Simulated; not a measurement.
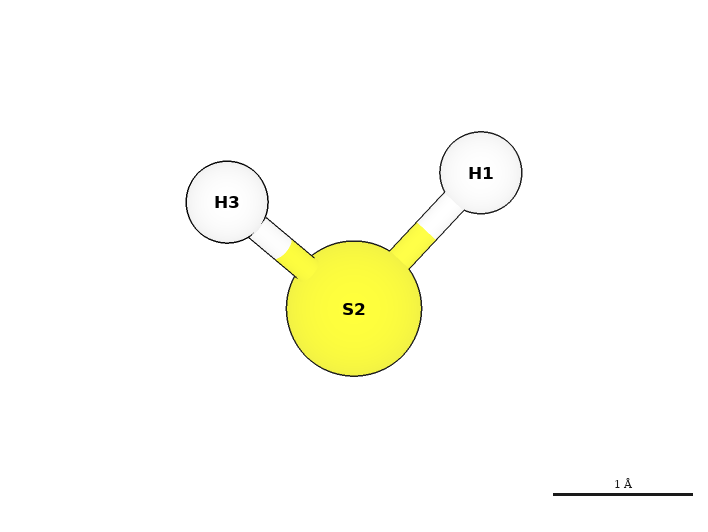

Numbered structure. The geometry was computed by an optimisation with PBE0-D4/def2-TZVP.

What is the geometry at S2?

S2 has 2 neighbours (H1 at 1.34, H3 at 1.34 Å); the arrangement is bent.

The PBE0-D4/def2-TZVP relaxation behind this (3 atoms in its input) took 0.65 s of wall time on 4 threads of Arm Neoverse V1. The host was shared, so the time is rough. The program was a development build.
